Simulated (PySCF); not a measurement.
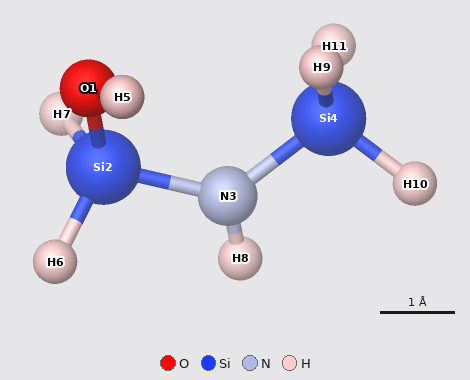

*The structure as given in the input (ball-and-stick view, seen at a tilt; atoms are numbered from 1 in the order of the input).*

**Geometry relaxation of Si$_{2}$NH$_{7}$O (part 1 of 2)**

Si$_{2}$NH$_{7}$O, SMILES O[SiH2]N[SiH3], computed with PBE0-D3(BJ)/def2-SVPD geometry optimisation, gas phase (PySCF 2.14.0).

**Output**
```
step   0  E = -712.59169657  max force = 0.023689
step   1  E = -712.59650847  max force = 0.002055
step   2  E = -712.59669140  max force = 0.001006
step   3  E = -712.59676211  max force = 0.000812
step   4  E = -712.59682201  max force = 0.001023
step   5  E = -712.59696396  max force = 0.001540
step   6  E = -712.59710836  max force = 0.001794
step   7  E = -712.59726843  max force = 0.001817
step   8  E = -712.59741000  max force = 0.001268
step   9  E = -712.59744077  max force = 0.000653
step  10  E = -712.59745820  max force = 0.000577
step  11  E = -712.59747713  max force = 0.000785
step  12  E = -712.59751092  max force = 0.001077
step  13  E = -712.59755825  max force = 0.002299
step  14  E = -712.59762089  max force = 0.002377
step  15  E = -712.59782192  max force = 0.001246
step  16  E = -712.59769019  max force = 0.003541
step  17  E = -712.59803008  max force = 0.002240
step  18  E = -712.59810681  max force = 0.001764
step  19  E = -712.59835653  max force = 0.001199
step  20  E = -712.59842372  max force = 0.001186
step  21  E = -712.59846037  max force = 0.000563
step  22  E = -712.59847276  max force = 0.000489
step  23  E = -712.59847545  max force = 0.000452
step  24  E = -712.59847907  max force = 0.000220
optimisation converged
```

**Trajectory as extended XYZ (Å, eV, eV/Å), 25 frames, from step=0 to step=24**
```
11
Properties=species:S:1:pos:R:3:forces:R:3 step=0 energy=-19390.60773
O    -1.8001    0.6787   -0.8168   -0.4436   0.9731  -1.2181
Si   -1.3720   -0.4438    0.2693    0.7362  -0.4374   0.7994
N     0.2989   -0.2415    0.6966   -0.3988  -0.1838  -0.0604
Si    1.6318    0.1757   -0.3257   -0.2137  -0.0247   0.2089
H    -1.5374    1.5874   -0.7002    0.0309   0.3327   0.0695
H    -2.1000   -0.3028    1.5318   -0.3873  -0.1518   0.4725
H    -1.6652   -1.6734   -0.4555   -0.1840  -0.6567  -0.1261
H     0.5582   -0.7064    1.5506    0.1098  -0.0830   0.4264
H     1.2726    1.4045   -1.0366   -0.0102   0.4494  -0.3495
H     2.7586    0.3985    0.5820    0.5478   0.1100   0.1937
H     1.9546   -0.8769   -1.2955    0.2129  -0.3278  -0.4163
11
Properties=species:S:1:pos:R:3:forces:R:3 step=1 energy=-19390.73867
O    -1.8099    0.7249   -0.8174    0.0079  -0.0890   0.0156
Si   -1.3853   -0.4559    0.2889   -0.0994  -0.0583  -0.0219
N     0.2957   -0.2867    0.6945    0.0250  -0.0331   0.1018
Si    1.6332    0.1459   -0.3472    0.1057   0.0201  -0.0977
H    -1.6022    1.6390   -0.6095   -0.0020  -0.0204   0.0326
H    -2.1728   -0.3895    1.5592    0.0767   0.0677   0.0019
H    -1.7137   -1.7377   -0.3979    0.0122   0.0827  -0.0814
H     0.5558   -0.6293    1.6150   -0.0067   0.0677  -0.0425
H     1.3175    1.3952   -1.1047   -0.0234  -0.0345   0.0413
H     2.8352    0.3795    0.5100   -0.0589  -0.0188   0.0164
H     1.9708   -0.9149   -1.3499   -0.0372   0.0159   0.0338
11
Properties=species:S:1:pos:R:3:forces:R:3 step=2 energy=-19390.74365
O    -1.8067    0.7219   -0.8170   -0.0011  -0.0146  -0.0238
Si   -1.3818   -0.4590    0.2854   -0.0357  -0.0407   0.0244
N     0.2980   -0.2869    0.6975   -0.0217  -0.0414   0.0199
Si    1.6321    0.1434   -0.3490    0.0517   0.0024  -0.0315
H    -1.6001    1.6338   -0.5998   -0.0061   0.0074   0.0186
H    -2.1579   -0.3822    1.5597    0.0264   0.0201   0.0129
H    -1.7131   -1.7271   -0.4211    0.0112   0.0256  -0.0401
H     0.5586   -0.6190    1.6200   -0.0052   0.0467   0.0067
H     1.3050    1.3881   -1.1044   -0.0041  -0.0003   0.0051
H     2.8262    0.3796    0.5145   -0.0052  -0.0060   0.0083
H     1.9642   -0.9222   -1.3448   -0.0103   0.0009  -0.0005
11
Properties=species:S:1:pos:R:3:forces:R:3 step=3 energy=-19390.74557
O    -1.8177    0.7237   -0.8125   -0.0065   0.0329  -0.0241
Si   -1.3833   -0.4606    0.2818    0.0229  -0.0079   0.0169
N     0.2971   -0.2840    0.6916   -0.0059  -0.0417  -0.0249
Si    1.6391    0.1382   -0.3507   -0.0177  -0.0117   0.0088
H    -1.6193    1.6348   -0.5833   -0.0107   0.0069   0.0054
H    -2.1449   -0.3835    1.5641   -0.0020  -0.0144   0.0058
H    -1.7124   -1.7176   -0.4434    0.0037  -0.0046  -0.0041
H     0.5551   -0.5998    1.6199   -0.0045   0.0356   0.0334
H     1.3150    1.3789   -1.1126    0.0080   0.0092  -0.0071
H     2.8245    0.3753    0.5237    0.0103  -0.0022  -0.0010
H     1.9713   -0.9347   -1.3376    0.0023  -0.0020  -0.0091
11
Properties=species:S:1:pos:R:3:forces:R:3 step=4 energy=-19390.74720
O    -1.8272    0.7334   -0.8056   -0.0025   0.0409  -0.0043
Si   -1.3815   -0.4600    0.2753    0.0392   0.0174   0.0169
N     0.2970   -0.2791    0.6909    0.0117  -0.0351  -0.0526
Si    1.6440    0.1294   -0.3523   -0.0387  -0.0166   0.0357
H    -1.6459    1.6434   -0.5578   -0.0111   0.0028  -0.0046
H    -2.1365   -0.3966    1.5619   -0.0218  -0.0332  -0.0022
H    -1.7003   -1.7064   -0.4717   -0.0013  -0.0165   0.0130
H     0.5501   -0.5718    1.6281   -0.0106   0.0343   0.0248
H     1.3259    1.3632   -1.1278    0.0124   0.0089  -0.0081
H     2.8251    0.3703    0.5265    0.0174   0.0002  -0.0079
H     1.9739   -0.9553   -1.3266    0.0052  -0.0030  -0.0108
11
Properties=species:S:1:pos:R:3:forces:R:3 step=5 energy=-19390.75106
O    -1.8673    0.7665   -0.7773   -0.0007   0.0372   0.0522
Si   -1.3778   -0.4545    0.2563    0.0654   0.0731  -0.0192
N     0.2968   -0.2594    0.6800    0.0413  -0.0215  -0.0792
Si    1.6650    0.1012   -0.3564   -0.0786  -0.0257   0.0589
H    -1.7429    1.6697   -0.4747   -0.0063  -0.0028  -0.0267
H    -2.1176   -0.4488    1.5528   -0.0455  -0.0556  -0.0160
H    -1.6640   -1.6703   -0.5502   -0.0043  -0.0380   0.0387
H     0.5317   -0.4774    1.6416   -0.0159   0.0237   0.0233
H     1.3776    1.3125   -1.1777    0.0160   0.0111  -0.0084
H     2.8342    0.3522    0.5354    0.0205   0.0026  -0.0146
H     1.9889   -1.0212   -1.2888    0.0080  -0.0040  -0.0091
11
Properties=species:S:1:pos:R:3:forces:R:3 step=6 energy=-19390.75499
O    -1.9112    0.8092   -0.7388   -0.0013   0.0121   0.0916
Si   -1.3692   -0.4429    0.2330    0.0427   0.0923  -0.0312
N     0.2986   -0.2329    0.6722    0.0484  -0.0130  -0.0769
Si    1.6855    0.0667   -0.3592   -0.0645  -0.0255   0.0590
H    -1.8558    1.6968   -0.3753    0.0032  -0.0029  -0.0396
H    -2.1037   -0.5207    1.5300   -0.0521  -0.0494  -0.0252
H    -1.6100   -1.6231   -0.6378    0.0050  -0.0396   0.0393
H     0.5100   -0.3607    1.6552   -0.0142   0.0162   0.0055
H     1.4367    1.2486   -1.2348    0.0125   0.0084  -0.0027
H     2.8486    0.3296    0.5373    0.0168   0.0035  -0.0157
H     1.9949   -1.1001   -1.2409    0.0033  -0.0020  -0.0042
11
Properties=species:S:1:pos:R:3:forces:R:3 step=7 energy=-19390.75935
O    -1.9634    0.8594   -0.6878   -0.0117  -0.0205   0.0934
Si   -1.3584   -0.4229    0.2065    0.0032   0.0664  -0.0371
N     0.3018   -0.1986    0.6634    0.0251  -0.0042  -0.0409
Si    1.7084    0.0246   -0.3585   -0.0268  -0.0197   0.0246
H    -1.9846    1.7206   -0.2633    0.0134   0.0019  -0.0353
H    -2.0970   -0.6077    1.4903   -0.0338  -0.0196  -0.0226
H    -1.5384   -1.5610   -0.7317    0.0155  -0.0222   0.0197
H     0.4850   -0.2208    1.6598    0.0017   0.0100   0.0020
H     1.5094    1.1709   -1.2935    0.0086   0.0060   0.0029
H     2.8702    0.2969    0.5371    0.0055   0.0013  -0.0069
H     1.9915   -1.1908   -1.1813   -0.0006   0.0008   0.0003
11
Properties=species:S:1:pos:R:3:forces:R:3 step=8 energy=-19390.76320
O    -2.0471    0.9198   -0.6078    0.0021  -0.0423   0.0652
Si   -1.3441   -0.3886    0.1699   -0.0214   0.0010  -0.0290
N     0.3070   -0.1455    0.6469   -0.0235   0.0220  -0.0120
Si    1.7401   -0.0353   -0.3540    0.0050  -0.0204  -0.0179
H    -2.1659    1.7305   -0.1081    0.0140   0.0093  -0.0169
H    -2.0820   -0.7217    1.4235   -0.0217   0.0118  -0.0078
H    -1.4356   -1.4569   -0.8579    0.0232  -0.0028  -0.0006
H     0.4562   -0.0181    1.6410    0.0244   0.0072   0.0089
H     1.6203    1.0579   -1.3643    0.0050   0.0068   0.0054
H     2.8988    0.2410    0.5445   -0.0047   0.0009   0.0043
H     1.9767   -1.3127   -1.0927   -0.0024   0.0064   0.0004
11
Properties=species:S:1:pos:R:3:forces:R:3 step=9 energy=-19390.76404
O    -2.0693    0.9290   -0.5832    0.0019  -0.0217   0.0166
Si   -1.3398   -0.3816    0.1631   -0.0173  -0.0255  -0.0082
N     0.3084   -0.1281    0.6442   -0.0336   0.0271   0.0152
Si    1.7448   -0.0490   -0.3543    0.0176  -0.0120  -0.0163
H    -2.2083    1.7276   -0.0698    0.0125   0.0030  -0.0059
H    -2.0844   -0.7513    1.4025   -0.0007   0.0079   0.0009
H    -1.3985   -1.4317   -0.8857    0.0091   0.0074  -0.0062
H     0.4542    0.0386    1.6334    0.0204   0.0056  -0.0051
H     1.6486    1.0333   -1.3793    0.0001   0.0036   0.0062
H     2.9042    0.2232    0.5447   -0.0045  -0.0005   0.0050
H     1.9645   -1.3395   -1.0745   -0.0057   0.0049  -0.0021
11
Properties=species:S:1:pos:R:3:forces:R:3 step=10 energy=-19390.76451
O    -2.0627    0.9174   -0.5887   -0.0207  -0.0015  -0.0211
Si   -1.3403   -0.3887    0.1689    0.0019  -0.0257   0.0104
N     0.3070   -0.1271    0.6490   -0.0177   0.0114   0.0297
Si    1.7386   -0.0415   -0.3563    0.0186   0.0005  -0.0019
H    -2.1878    1.7266   -0.0886    0.0127  -0.0002   0.0006
H    -2.0936   -0.7468    1.4066    0.0178  -0.0021   0.0050
H    -1.3925   -1.4480   -0.8712   -0.0056   0.0114  -0.0079
H     0.4609    0.0303    1.6386    0.0015   0.0068  -0.0145
H     1.6398    1.0515   -1.3695   -0.0003   0.0011   0.0029
H     2.9009    0.2219    0.5416   -0.0011  -0.0031   0.0014
H     1.9543   -1.3251   -1.0895   -0.0072   0.0012  -0.0046
11
Properties=species:S:1:pos:R:3:forces:R:3 step=11 energy=-19390.76503
O    -2.0785    0.9086   -0.5801   -0.0298   0.0161  -0.0403
Si   -1.3380   -0.3916    0.1683    0.0233  -0.0243   0.0212
N     0.3062   -0.1120    0.6485    0.0061   0.0025   0.0095
Si    1.7394   -0.0426   -0.3565    0.0044   0.0057   0.0088
H    -2.2056    1.7173   -0.0800    0.0086   0.0022   0.0066
H    -2.0876   -0.7663    1.4029    0.0140  -0.0080   0.0051
H    -1.3702   -1.4419   -0.8813   -0.0105   0.0013  -0.0008
H     0.4617    0.0688    1.6336   -0.0140   0.0060  -0.0012
H     1.6569    1.0520   -1.3695    0.0021   0.0030  -0.0008
H     2.9027    0.2073    0.5440    0.0019  -0.0047  -0.0023
H     1.9375   -1.3291   -1.0889   -0.0060   0.0001  -0.0058
11
Properties=species:S:1:pos:R:3:forces:R:3 step=12 energy=-19390.76595
O    -2.0986    0.8723   -0.5850   -0.0366   0.0303  -0.0473
Si   -1.3360   -0.4070    0.1757    0.0483  -0.0086   0.0248
N     0.3031   -0.0906    0.6498    0.0554  -0.0140  -0.0215
Si    1.7364   -0.0274   -0.3574   -0.0247   0.0131   0.0233
H    -2.2066    1.6964   -0.1060    0.0025   0.0018   0.0112
H    -2.0742   -0.7834    1.4162    0.0027  -0.0137   0.0023
H    -1.3483   -1.4635   -0.8679   -0.0156  -0.0142   0.0113
H     0.4642    0.1055    1.6308   -0.0409   0.0078   0.0132
H     1.6762    1.0879   -1.3492    0.0061   0.0050  -0.0031
H     2.9034    0.1841    0.5481    0.0073  -0.0063  -0.0076
H     1.9048   -1.3038   -1.1138   -0.0044  -0.0012  -0.0066
11
Properties=species:S:1:pos:R:3:forces:R:3 step=13 energy=-19390.76723
O    -2.1325    0.7880   -0.6049   -0.0288   0.0457  -0.0416
Si   -1.3306   -0.4421    0.1953    0.0605   0.0156   0.0176
N     0.2972   -0.0526    0.6526    0.1182  -0.0377  -0.0635
Si    1.7284    0.0136   -0.3594   -0.0577   0.0191   0.0386
H    -2.1945    1.6478   -0.1837   -0.0086  -0.0012   0.0175
H    -2.0457   -0.8038    1.4531   -0.0151  -0.0177  -0.0016
H    -1.3155   -1.5271   -0.8186   -0.0163  -0.0350   0.0287
H     0.4642    0.1593    1.6292   -0.0714   0.0135   0.0276
H     1.7116    1.1798   -1.2932    0.0084   0.0076  -0.0019
H     2.9045    0.1363    0.5507    0.0148  -0.0081  -0.0156
H     1.8374   -1.2286   -1.1800   -0.0042  -0.0020  -0.0058
11
Properties=species:S:1:pos:R:3:forces:R:3 step=14 energy=-19390.76894
O    -2.1555    0.7281   -0.6184   -0.0053   0.0380  -0.0287
Si   -1.3241   -0.4657    0.2087    0.0369   0.0233   0.0063
N     0.2946   -0.0266    0.6531    0.1222  -0.0465  -0.0676
Si    1.7242    0.0431   -0.3604   -0.0588   0.0191   0.0313
H    -2.1913    1.6083   -0.2382   -0.0156  -0.0033   0.0199
H    -2.0233   -0.8146    1.4789   -0.0225  -0.0129  -0.0034
H    -1.2926   -1.5756   -0.7775   -0.0099  -0.0344   0.0326
H     0.4561    0.2012    1.6271   -0.0659   0.0186   0.0254
H     1.7424    1.2460   -1.2471    0.0079   0.0084   0.0030
H     2.9087    0.0943    0.5455    0.0153  -0.0089  -0.0156
H     1.7852   -1.1679   -1.2306   -0.0044  -0.0014  -0.0032
```

The PBE0-D3(BJ)/def2-SVPD geometry optimisation behind this (11 atoms in its input) took 2.9 min of wall time on one thread of Arm Neoverse V2, with a peak memory of 0.63 GiB. The host was shared with other jobs.
